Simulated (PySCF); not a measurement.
**Geometry relaxation of SiNH3F**

SiNH3F, multiplicity 2, SMILES [NH][SiH2]F, computed with PBE0-D3(BJ)/def2-SVP geometry optimisation, gas phase (PySCF 2.14.0).

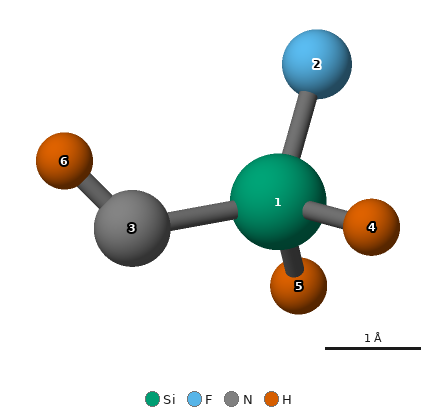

The structure as given in the input (ball-and-stick view, seen at a tilt; atoms are numbered from 1 in the order of the input). Bond lengths as drawn: F–Si 1.59 Å, H–N 1.01 Å, H–Si 1.48 to 1.49 Å and N–Si 1.66 Å.

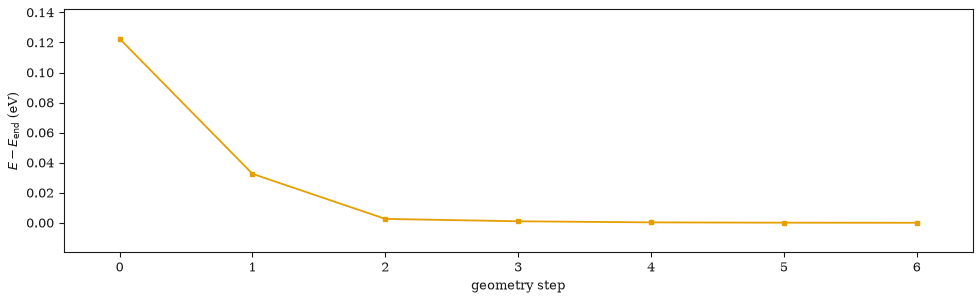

Progress of the relaxation, step by step (steps are counted from 0).

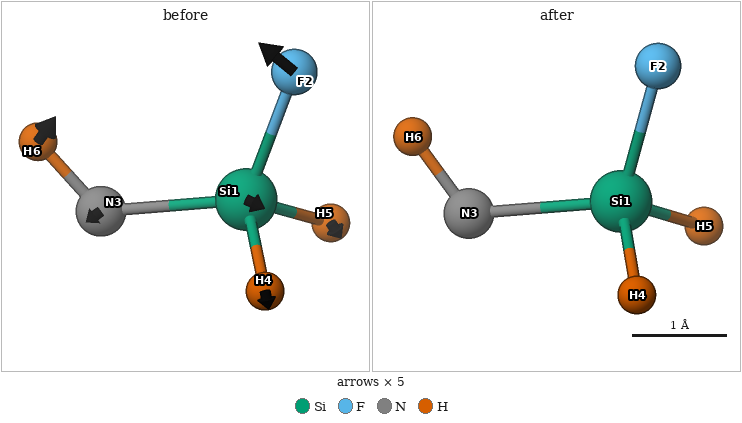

Before (left) and after (right) the relaxation, at one scale (ball-and-stick view, seen at a tilt). The black arrows give the displacements, magnified 5 times. The energy falls by 0.123 eV in 6 geometry steps. Largest force component: 1.9 eV/Å at the start, 0.011 eV/Å at the end. F2 moves most after the best rigid fit: 0.10 Å. Largest moves by element: F 0.10 Å, H 0.07 Å, Si 0.05 Å, N 0.04 Å. Among the contacts that change: Si1–N3 1.664 → 1.737 Å, Si1–F2 1.593 → 1.627 Å, N3–H6 1.009 → 1.026 Å, Si1–H5 1.479 → 1.488 Å. Among the angles that change: Si1–N3–H6 123.8° → 118.1°, F2–Si1–N3 120.2° → 114.9°, F2–Si1–H4 103.6° → 107.7°. (Atoms are counted from 1 in the order of the input.)

The input that produced these results follows, with the program's output.

## Input
```
{"job": {"xc": "PBE0", "basis": "def2-SVP", "d3": "d3bj", "grid": 2, "kind": "geom", "shake": 0.01}, "charge": 0, "multiplicity": 2}
Si    -0.038939     0.341083     0.158320
F      1.008263     0.183927     1.347838
N     -0.292871    -0.914507    -0.903082
H      0.466324     1.523461    -0.598285
H     -1.322660     0.626979     0.834193
H      0.200924    -1.792949    -0.862074
```

The first line tells a small driver script what to run in PySCF; the rest is the geometry in Å.

Launched with:
```bash
OMP_NUM_THREADS=1 python <driver script> task.json out
```

## Log
```
step   0  E = -445.38956568  max force = 0.037881
step   1  E = -445.39287122  max force = 0.008739
step   2  E = -445.39397332  max force = 0.002476
step   3  E = -445.39403165  max force = 0.001399
step   4  E = -445.39405855  max force = 0.001079
step   5  E = -445.39406568  max force = 0.000602
step   6  E = -445.39406794  max force = 0.000211
optimisation converged
```

## Trajectory as extended XYZ (Å, eV, eV/Å), 7 frames, from step=0 to step=6
```
6
Properties=species:S:1:pos:R:3:forces:R:3 step=0 energy=-12119.66740
Si   -0.0389    0.3411    0.1583   -0.3630   1.9479   0.4646
F     1.0083    0.1839    1.3478    0.9710  -0.4507   0.9302
N    -0.2929   -0.9145   -0.9031   -0.4317  -0.8519  -1.1165
H     0.4663    1.5235   -0.5983   -0.1287  -0.0615  -0.2144
H    -1.3227    0.6270    0.8342   -0.3199   0.0090  -0.0428
H     0.2009   -1.7930   -0.8621    0.2723  -0.5928  -0.0211
6
Properties=species:S:1:pos:R:3:forces:R:3 step=1 energy=-12119.75735
Si   -0.0784    0.3897    0.2406    0.1981  -0.4494   0.0204
F     1.0350    0.0337    1.3762   -0.0635   0.2913   0.0850
N    -0.3171   -0.9180   -0.8506   -0.2441  -0.2685  -0.4030
H     0.4018    1.5034   -0.6098    0.0455   0.2190   0.1134
H    -1.3935    0.6212    0.8892    0.0254   0.1464   0.1041
H     0.1903   -1.8042   -0.7746    0.0385   0.0611   0.0801
6
Properties=species:S:1:pos:R:3:forces:R:3 step=2 energy=-12119.78734
Si   -0.0749    0.3642    0.2256    0.1076  -0.0407   0.0963
F     1.0278    0.0756    1.3890   -0.0214   0.0365  -0.0323
N    -0.3297   -0.9448   -0.8761   -0.1177   0.0098  -0.1273
H     0.4036    1.5211   -0.5787   -0.0076   0.0026   0.0084
H    -1.3735    0.6345    0.8982   -0.0195   0.0066  -0.0094
H     0.1849   -1.8250   -0.7871    0.0586  -0.0148   0.0643
6
Properties=species:S:1:pos:R:3:forces:R:3 step=3 energy=-12119.78893
Si   -0.0736    0.3604    0.2249    0.0390   0.0307   0.0656
F     1.0311    0.0788    1.3868   -0.0114  -0.0021  -0.0243
N    -0.3352   -0.9459   -0.8811   -0.0535  -0.0164  -0.0720
H     0.4019    1.5207   -0.5761   -0.0029   0.0002  -0.0037
H    -1.3733    0.6333    0.8964   -0.0036  -0.0056  -0.0040
H     0.1873   -1.8215   -0.7799    0.0324  -0.0069   0.0384
6
Properties=species:S:1:pos:R:3:forces:R:3 step=4 energy=-12119.78966
Si   -0.0738    0.3593    0.2231   -0.0155   0.0555   0.0144
F     1.0338    0.0773    1.3805    0.0064  -0.0185  -0.0036
N    -0.3400   -0.9475   -0.8853    0.0027  -0.0300  -0.0218
H     0.3990    1.5221   -0.5763   -0.0033  -0.0042  -0.0032
H    -1.3736    0.6308    0.8958    0.0049  -0.0048   0.0028
H     0.1927   -1.8161   -0.7669    0.0048   0.0021   0.0113
6
Properties=species:S:1:pos:R:3:forces:R:3 step=5 energy=-12119.78985
Si   -0.0754    0.3603    0.2214   -0.0227   0.0309  -0.0072
F     1.0349    0.0750    1.3753    0.0106  -0.0125   0.0058
N    -0.3407   -0.9493   -0.8865    0.0142  -0.0186  -0.0007
H     0.3957    1.5235   -0.5782   -0.0037  -0.0011  -0.0025
H    -1.3741    0.6298    0.8967    0.0050  -0.0016   0.0034
H     0.1976   -1.8135   -0.7578   -0.0033   0.0029   0.0011
6
Properties=species:S:1:pos:R:3:forces:R:3 step=6 energy=-12119.78991
Si   -0.0771    0.3617    0.2198   -0.0104   0.0009  -0.0108
F     1.0355    0.0745    1.3713    0.0067  -0.0007   0.0051
N    -0.3394   -0.9516   -0.8861    0.0087  -0.0018   0.0061
H     0.3916    1.5249   -0.5809   -0.0037   0.0008  -0.0012
H    -1.3746    0.6292    0.8978    0.0015   0.0003   0.0019
H     0.2021   -1.8129   -0.7510   -0.0028   0.0005  -0.0010
```

## Key numbers

| quantity | value |
| --- | --- |
| outcome | converged |
| total energy | −445.394068 hartree |
| ⟨S²⟩ | 0.754 |
| dipole moment | 0.39 D |
| point group | Cs |
| hardware | 1 CPU thread, shared host |
| wall time | 14 s |
| peak memory | 0.33 GiB |

Hardware: one thread of Arm Neoverse V2. The machine was shared with other jobs.
